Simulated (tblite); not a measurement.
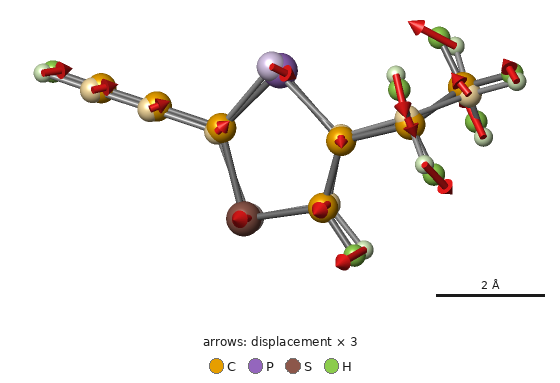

A relaxation of C$_{7}$H$_{7}$PS. The starting structure is drawn faded, the final one solid; red arrows show the displacements, magnified 3 times. The two geometries are superimposed by the best rigid fit.

A ball-and-stick model, seen at a tilt.

Computed with GFN2-xTB geometry optimisation, gas phase in tblite 0.8.0. 

**Atoms of which element are displaced furthest, and by how much?**

Hydrogen: up to 0.38 Å, against 0.23 Å for sulfur.

**What happened in the run?**

The atom that moves furthest after the best rigid fit is an H atom (0.38 Å). Largest moves by element: H 0.38 Å, S 0.23 Å, C 0.21 Å, P 0.21 Å. Among the contacts that change: C–P 1.857 → 1.724 Å, C–P 1.852 → 1.781 Å, C–C 1.386 → 1.354 Å, C–C 1.412 → 1.396 Å. Among the angles between lasting bonds that change: C–C–P 118.7° → 124.1°, C–C–S 122.4° → 118.2°, C–P–C 89.1° → 93.1°. Over 99 geometry steps the energy falls by 8.87 kcal/mol. The run took 0.75 s on 1 thread of Intel(R) Xeon(R) Platinum 8488C (shared host).
